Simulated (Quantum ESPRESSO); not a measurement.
# The band structure of 1T-ZrSe₂, 1 layer

1T-ZrSe₂, 1 layer, with a = 3.798 Å in the plane. The bands below were calculated in Quantum ESPRESSO with the PBE functional. Dots are the computed points. Zero is the top of the valence band.

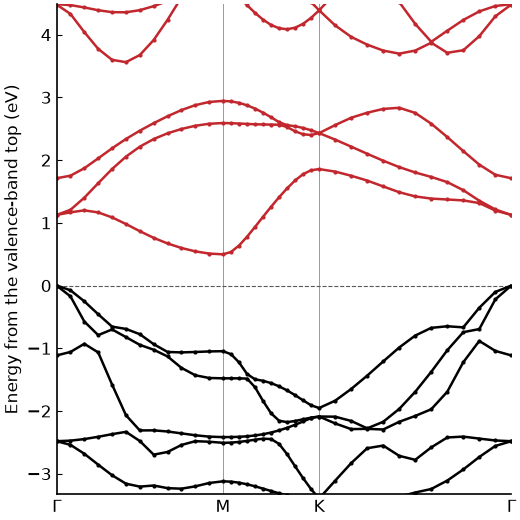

## Questions

1. Where on the path is the highest filled state?
2. Where is the bottom of the conduction band?
3. Is the gap on this path direct, and how large is it?

## Answers

1. At Γ.
2. At M.
3. Indirect, 0.50 eV; the smallest vertical gap is 1.13 eV.

PBE as a rule gives too small a gap, so the measured one is probably larger. The run leaves out spin–orbit coupling, which splits some of these bands by up to a few tenths of an eV.

Wall times in the study that this comes from, which may hold more runs than are used here (Quantum ESPRESSO's pw.x, PBE, ZrSe2, 3 atoms, cutoff 40 Ry), all on 8 MPI ranks of Arm Neoverse V2, shared host:

| run | k-mesh | wall time |
| --- | --- | --- |
| SCF | 12×12×1 | 7.6 s |
| bands at fixed density | – | 13 s |

Each time is that of one step. Some steps read the files of earlier runs, which need not all be listed here.

[This study's Quantum ESPRESSO runs used version 7.5.]
